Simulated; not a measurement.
Si2H5OF3: several calculations on one system

**1. Relaxation**

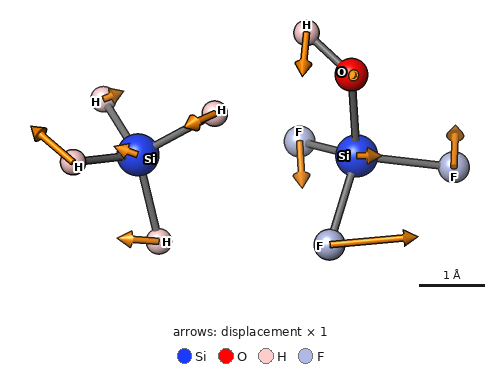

A relaxation of Si2H5OF3. The starting structure is drawn; orange arrows show the displacements, at their true length. The two geometries are superimposed by the best rigid fit.

Style: ball-and-stick. Shown at a tilt.

The run was meant to prepare an end point of a later path (reaction) calculation, from a guessed geometry; whether the relaxed structure still is that end point isn't judged here.

All numbers below come from RKS B3LYP/def2-SVP.

Input file:
```yaml
crystal:
  periodic: [false, false, false]
  atoms:
    - { symbol: Si, position_ang: [-0.169762, 0.34669, 0.024265] }
    - { symbol: O, position_ang: [-0.597837, 0.530795, 1.607617] }
    - { symbol: H, position_ang: [-0.831189, -0.244429, 2.129541] }
    - { symbol: F, position_ang: [1.393554, 0.578496, -0.221082] }
    - { symbol: F, position_ang: [-0.926541, 1.457753, -0.838649] }
    - { symbol: F, position_ang: [-0.574435, -1.090199, -0.568719] }
    - { symbol: Si, position_ang: [1.499138, -2.403018, 1.230263] }
    - { symbol: H, position_ang: [0.559217, -3.555035, 1.111981] }
    - { symbol: H, position_ang: [2.134932, -2.108944, -0.080466] }
    - { symbol: H, position_ang: [2.553854, -2.725306, 2.240335] }
    - { symbol: H, position_ang: [0.74687, -1.235703, 1.716614] }
basis:
  gaussian: { orbitals: def2-SVP }
hamiltonian:
  xc: b3lyp
relax:
  f_tol: 0.03
  max_steps: 50
output:
  orbitals: {}
```

Run as
```bash
dft run input.yaml --threads 4 --pin off --max-ram 5120MiB --backend cpu --events-out ev --progress --plain --runs-dir out
```

> What happened in the run?

The energy falls by 28.0 kJ/mol in 25 accepted moves (28 points after the start). The largest force component goes from 0.88 to 0.02 eV/Å. The line search rejected the trial steps at points 3, 10, 12 of the run, counted from 0. The forces were under the threshold at step 11 (counted from 0), but the run went on from there. F4 moves most after the best rigid fit: 1.41 Å. Largest moves by element: F 1.41 Å, H 0.98 Å, Si 0.42 Å, O 0.20 Å. Some distances before and after: Si1–Si7 3.435 → 4.247 Å, Si1–O2 1.650 → 1.621 Å, Si7–H11 1.471 → 1.498 Å, Si7–H10 1.496 → 1.489 Å. Bond angles that change, for instance: F4–Si1–F6 108.6° → 106.4°. Among other motions, groups turn about Si1–O2 by about 25°.

**2. Relaxation**

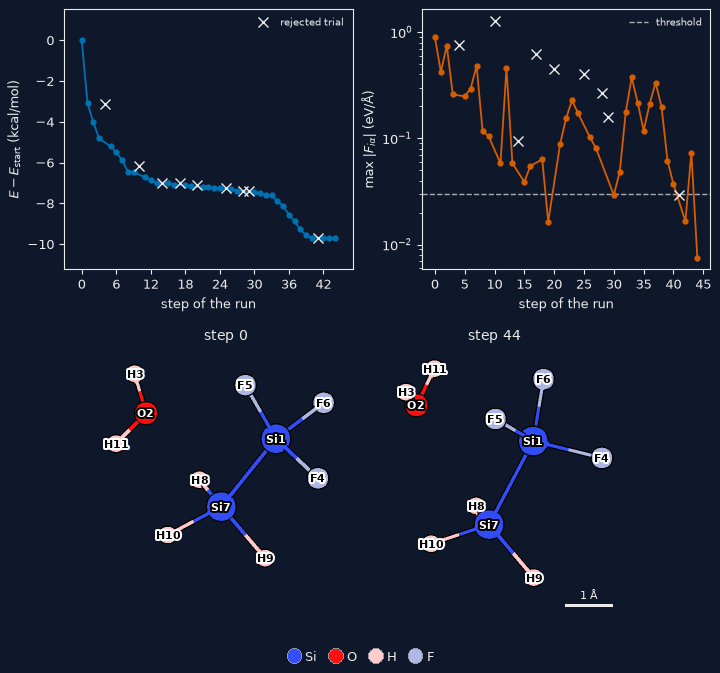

First and last geometry of a relaxation of Si₂H₅OF₃, with the history of the run. The picture is a ball-and-stick view, seen at a tilt.

The run was meant to prepare an end point of a later path (reaction) calculation, from a guessed geometry; whether the relaxed structure still is that end point isn't judged here.

These are results of an electronic-structure code, RKS B3LYP/def2-SVP, not measurements.

Input file:
```yaml
crystal:
  periodic: [false, false, false]
  atoms:
    - { symbol: Si, position_ang: [0.368228, -0.295946, -0.501313] }
    - { symbol: O, position_ang: [-0.25022, -0.386203, 2.321671] }
    - { symbol: H, position_ang: [-1.1763, -0.456595, 2.59662] }
    - { symbol: F, position_ang: [1.496081, 0.330546, -1.480196] }
    - { symbol: F, position_ang: [-0.39545, 0.995142, 0.086316] }
    - { symbol: F, position_ang: [-0.716364, -1.032825, -1.454843] }
    - { symbol: Si, position_ang: [1.352425, -1.881474, 0.762063] }
    - { symbol: H, position_ang: [0.38711, -2.860617, 1.325468] }
    - { symbol: H, position_ang: [2.260901, -2.632358, -0.153822] }
    - { symbol: H, position_ang: [2.194359, -1.340245, 1.859513] }
    - { symbol: H, position_ang: [0.267031, -0.888325, 2.990223] }
basis:
  gaussian: { orbitals: def2-SVP }
hamiltonian:
  xc: b3lyp
relax:
  f_tol: 0.03
  max_steps: 50
output:
  orbitals: {}
```

Launched with:
```bash
dft run input.yaml --threads 4 --pin off --max-ram 5120MiB --backend cpu --events-out ev --progress --plain --runs-dir out
```

Q: Read the history and describe the run.

A: It converged. The atom that moves furthest after the best rigid fit is H11 (2.01 Å). Largest moves by element: H 2.01 Å, F 1.15 Å, O 0.48 Å, Si 0.39 Å. Some distances before and after: O2–Si7 2.690 → 3.017 Å, Si1–Si7 2.254 → 2.331 Å, O2–H11 0.983 → 0.969 Å, Si1–F5 1.611 → 1.624 Å. Bond angles that change, for instance: F5–Si1–Si7 124.5° → 114.7°, F6–Si1–Si7 107.6° → 114.7°, Si1–Si7–H10 113.9° → 109.1°. Among other motions, groups turn about Si1–Si7 by about 45°. After 35 accepted moves (44 points after the start) the energy has fallen by 9.69 kcal/mol. The largest force component goes from 0.9 to 0.0075 eV/Å. The line search rejected the trial steps at points 4, 10, 14, 17, 20, 25, 28, 29 and more of the run, counted from 0. The forces were under the threshold at step 19 (counted from 0), but the run went on from there.

Limits of the set-up: the start holds two separate molecules, 2.3 Å apart at their closest, whose relative position is a soft coordinate and is computed without a dispersion correction.

**3. Path**

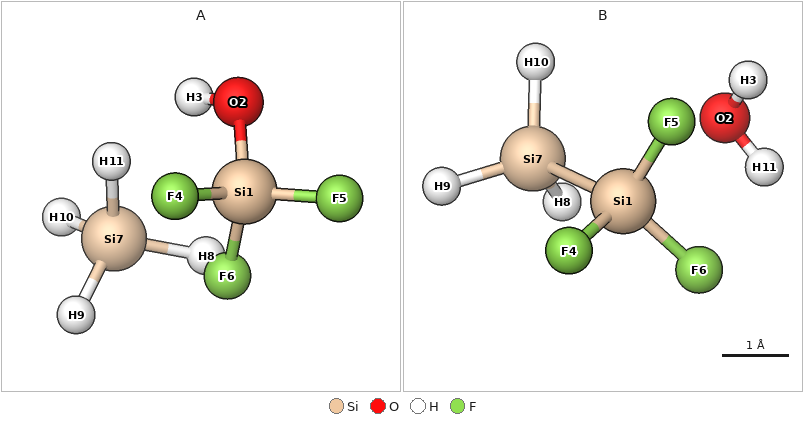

The two relaxed end points of a path for Si₂H₅OF₃. Style: ball-and-stick. Shown from a free direction.

The calculation used RKS B3LYP/def2-SVP.

Run with 5 movable images; climbing image; force threshold 0.05 eV/Å; iteration limit 60.

Start:
```xyz
11

Si   -0.3985    0.6574   -0.1422
O    -0.7287    0.5009    1.4373
H    -0.1254   -0.0103    1.9934
F     0.6883    1.7916   -0.4472
F    -1.7429    1.0429   -0.9082
F     0.1819   -0.7075   -0.7622
Si    1.5831   -2.7568    1.4236
H     0.2898   -3.3514    0.9932
H     2.4995   -2.5840    0.2661
H     2.2180   -3.6160    2.4611
H     1.3226   -1.4157    2.0367
```

End:
```xyz
11

Si    0.5497   -0.2054   -0.1690
O    -0.7091   -0.8993    2.1988
H    -0.6251    0.0146    2.5087
F     1.2222    0.2726   -1.5601
F     0.5788    1.1203    0.7682
F    -1.0096   -0.4620   -0.5428
Si    1.6550   -2.0546    0.7222
H     0.7015   -3.1913    0.8228
H     2.7753   -2.4354   -0.1874
H     2.2093   -1.6938    2.0541
H    -1.5602   -0.9146    1.7363
```

What barrier does the band find between them, and by what path?

The highest point, image 4, lies 266.5 kJ/mol above the start and 177.4 kJ/mol above the end; the end is at +89.1 kJ/mol relative to the start. Breaking: Si1–O2 (1.62 → 1.75 at the top → 2.77 Å), Si7–H11 (1.50 → 1.95 at the top → 3.56 Å). Forming: O2–H11 (2.87 → 1.40 at the top → 0.97 Å), Si1–Si7 (4.25 → 2.51 at the top → 2.33 Å). The band is converged. At the top, the vibrational analysis gives one imaginary mode (685i cm⁻¹), as a transition state must have.

Energies of the converged images:

| image | path (Å) | E (kJ/mol) |
| --- | --- | --- |
| 0 | 0.00 | 0.0 |
| 1 | 1.56 | 1.3 |
| 2 | 3.12 | 8.1 |
| 3 | 4.67 | 90.3 |
| 4 | 6.23 | 266.5 |
| 5 | 8.46 | 113.4 |
| 6 | 10.68 | 89.1 |

The geometry at the top of the path:

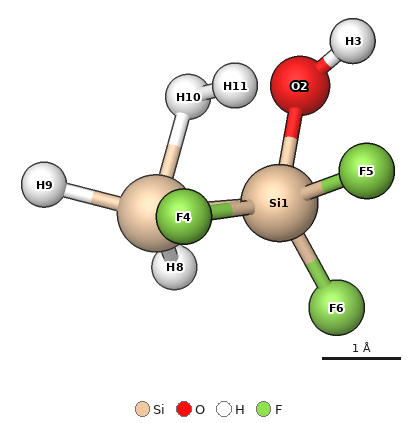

Wall times: B3LYP/def2-SVP relaxation (2 runs, 11 atoms), 51 to 84 s each; B3LYP/def2-SVP vibrational analysis, 82 s; B3LYP/def2-SVP path search (11 atoms), 7.1 min. They ran on 4 threads of Arm Neoverse V1. This isn't a like-for-like benchmark. The hosts were shared with other jobs. The program was a development build.
